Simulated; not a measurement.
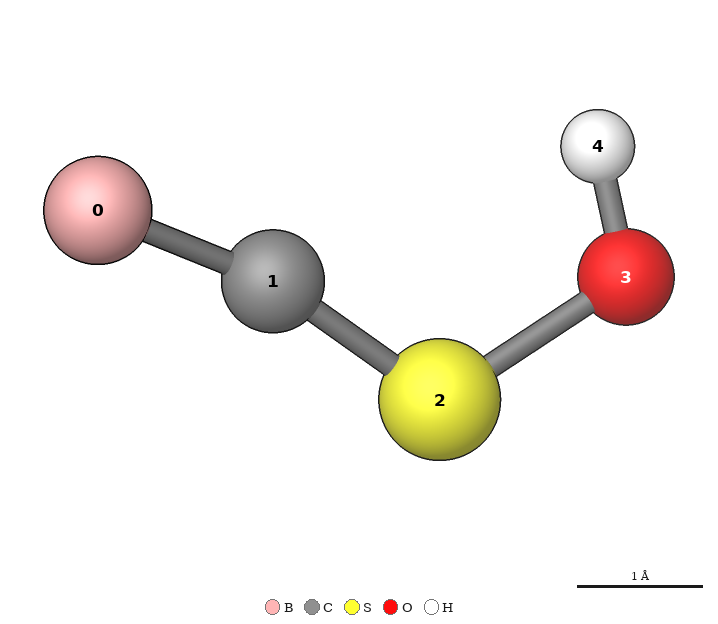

The structure as it stands in the input. Atoms are numbered from 0, in the order of the input.

The calculation was set up as follows.

```yaml
crystal:
  periodic: [false, false, false]
  atoms:
    - {symbol: B, position_ang: [0.771863, -1.795332, 1.752918]}
    - {symbol: C, position_ang: [0.029349, -0.885958, 0.684013]}
    - {symbol: S, position_ang: [-0.981550, -0.250240, -0.497153]}
    - {symbol: O, position_ang: [-0.372745, 1.331317, -1.202597]}
    - {symbol: H, position_ang: [0.553083, 1.600213, -0.737181]}
basis:
  gaussian: {orbitals: def2-SVP}
hamiltonian: {xc: pbe, dispersion: d4}
relax: {f_tol: 0.03, max_steps: 250}
```

It was started with:

```sh
dft run in.yaml --threads 2 --pin off --events-out ev --progress --plain --max-ram 4352MiB
```

Result (its end):

```
mean field -14590.83506516 eV, -536.2032986212 hartree, gradient 1.6e-5 eV, S^2 0.000000; 2 other end points of the search recorded, 0 dependent functions left out
the calculation of the forces begins
reference -14590.83509064 eV, -536.2032995579 hartree; 18, 18 occupied and 47, 47 virtual orbitals, 718 factors
Total energy: -14590.94714804 eV, -536.2074175912 hartree
Atom 0 at     0.840193    -1.611177     1.368098 Å, force     0.012710    -0.010566     0.004912 eV/Å
Atom 1 at    -0.210839    -0.688306     0.871091 Å, force    -0.009733     0.000276     0.012429 eV/Å
Atom 2 at    -0.896392    -0.276610    -0.492072 Å, force     0.004374     0.014588    -0.012003 eV/Å
Atom 3 at    -0.216383     1.131508    -1.183871 Å, force    -0.005960    -0.000497    -0.007018 eV/Å
Atom 4 at     0.483420     1.444584    -0.563247 Å, force    -0.001392    -0.003801     0.001680 eV/Å
Dipole moment:    -0.209083     0.399349    -0.134893 e Å
```

Timing: the run behind this (5 atoms in its input) took 7 s of wall time on 2 threads of Arm Neoverse V2. The host was shared with other jobs. The program was a development build.
